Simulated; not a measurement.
# alpha-Ga2S3 ferroelectric layer monolayer: dipole of the cell against applied field, fitted and tested on a withheld row

System: alpha-Ga2S3 ferroelectric layer monolayer, 3 S and 2 Ga in the cell. Cell as run: a = 3.552, b = 3.552, c = 23.869 Å, angles 90.0, 90.0, 120.0°, 5 atoms. From the study “Alpha-Ga2S3 ferroelectric layer monolayer in a perpendicular field”.

Method: plane-wave DFT, LDA, built-in PAW; response to a field along the normal, atoms held. The program's warnings: vacuum below Fermi and xc potential rough in thin density. Semilocal functionals give gaps that are too small, and excitons are not included. The field series itself is without spin-orbit coupling.

The table, with one value held back:

| applied field (V/Å) | dipole of the cell (e·Å) |
| --- | --- |
| -0.2 | -0.1814 |
| -0.1 | -0.1363 |
| 0 | -0.0911 |
| 0.1 | -0.0460 |
| 0.2 | -0.0007 |
| 0.35 | ? |

Q: What dipole of the cell should the row at applied field = 0.35 V/Å hold? Fit a suitable law to the other rows.

**Law.** In a weak field the induced dipole is proportional to the field, so the points should lie on a straight line whose intercept is the permanent dipole. In symbols, p = c0 + c1 F, with dipole of the cell in e·Å.

**Fit.** Least squares on 5 rows: the means are -5.5511e-18 for F and -0.0911 for the value; the sums about the means are Sxx = 0.1 and Sxy = 0.04517. So c1 = Sxy/Sxx = 0.4517 and c0 = -0.0911 − c1 × (-5.5511e-18) = -0.0911.

| applied field (V/Å) | computed | fit | computed − fit |
| --- | --- | --- | --- |
| -0.2 | -0.1814 | -0.18144 | 0.00004 |
| -0.1 | -0.1363 | -0.13627 | -0.00003 |
| 0 | -0.0911 | -0.09110 | 0.00000 |
| 0.1 | -0.0460 | -0.04593 | -0.00007 |
| 0.2 | -0.0007 | -0.00076 | 0.00006 |

The slope, 0.452 e Å²/V, is the response of the cell; times 14.40 eV Å it is a polarisability volume α of 6.5 Å³. Over the cell's area of 10.93 Å², 4πα/A = 7.48 Å, which in a slab model is d (1 − 1/ε).

**Prediction.** At applied field = 0.35 V/Å the law predicts 0.06699 e·Å. The computed value is 0.0672 e·Å, 0.00021 above the prediction (0.3 % of it). The row lies beyond the fitted rows, so this is an extrapolation. The miss is 4.4 times the rms residual of the fit, 0.00005.

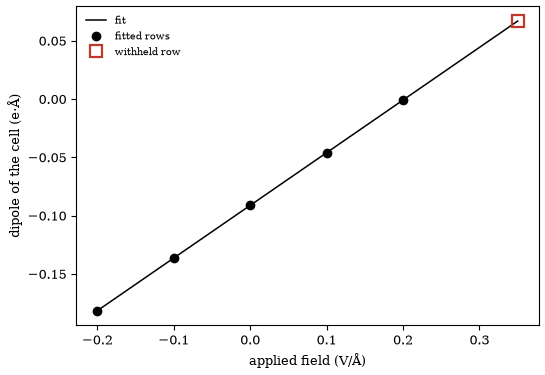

The rows, the fitted law and the withheld row.

Measured cost of this study's runs, whether or not they are used above (LDA, Ga2S3, 5 atoms, k-mesh 18×18×1, cutoff 420 eV), all on 4 threads of Arm Neoverse V2, shared host:

| run | runs | wall time |
| --- | --- | --- |
| SCF, bands and DOS | 2 | 19 to 21 s each |
| SCF and bands | 4 | 12 s each |

[Hosts, paths, dates, database ids (printed as entryN), source tags and the programs' standing remarks are cut or masked in the printed files.]

[Maps of the electrostatic potential energy from the program leave out the sawtooth potential of an applied field or a dipole correction, so their vacuum need not be flat; planar profiles and work functions include it.]
